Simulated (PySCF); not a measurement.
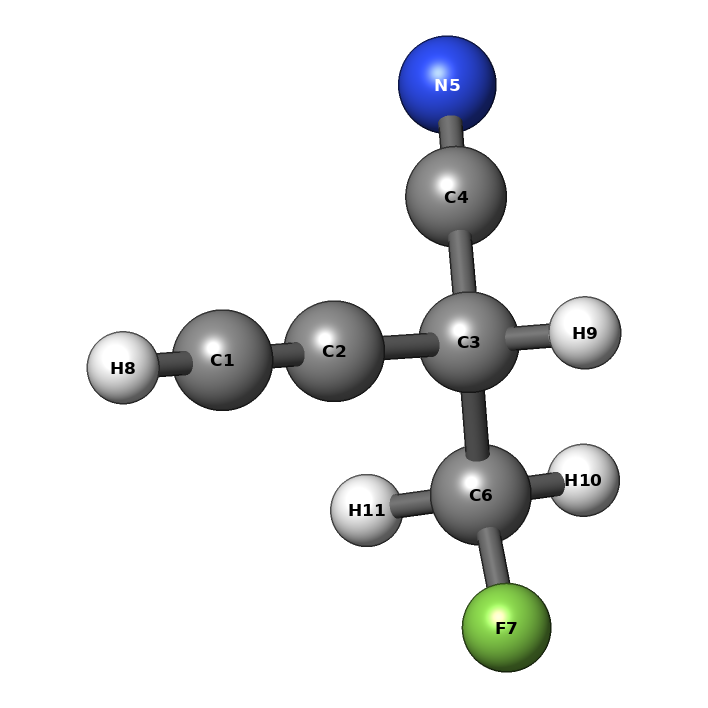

Every bond is drawn as one stick. The geometry was computed by an optimisation with PBE0-D3(BJ)/def2-SVP. No frequency run is at hand to confirm it as a minimum. Level of theory: PBE0/pcSseg-1 in cyclohexane (IEF-PCM) (PySCF 2.14.0).

### Which bond has the highest Mayer bond order?

C4–N5, 3.05, at a length of 1.156 Å.

List the Mayer bond orders of C1–C2, C1–H8, C2–C3, C3–C4, C3–C6, C3–H9, C4–N5, C6–F7, C6–H10, C6–H11.

```json
{"bond": "C1–C2", "Mayer order": "2.55", "length (Å)": "1.208"}
{"bond": "C1–H8", "Mayer order": "1.13", "length (Å)": "1.075"}
{"bond": "C2–C3", "Mayer order": "0.94", "length (Å)": "1.462"}
{"bond": "C3–C4", "Mayer order": "0.97", "length (Å)": "1.466"}
{"bond": "C3–C6", "Mayer order": "1.00", "length (Å)": "1.538"}
{"bond": "C3–H9", "Mayer order": "0.89", "length (Å)": "1.106"}
{"bond": "C4–N5", "Mayer order": "3.05", "length (Å)": "1.156"}
{"bond": "C6–F7", "Mayer order": "0.92", "length (Å)": "1.359"}
{"bond": "C6–H10", "Mayer order": "0.95", "length (Å)": "1.102"}
{"bond": "C6–H11", "Mayer order": "0.94", "length (Å)": "1.102"}
```

Time and hardware: the PBE0/pcSseg-1 NMR shielding run behind this (11 atoms in its input) took 11 s on one thread of Arm Neoverse V2, with a peak memory of 0.75 GiB. The host was shared, so the time is rough.
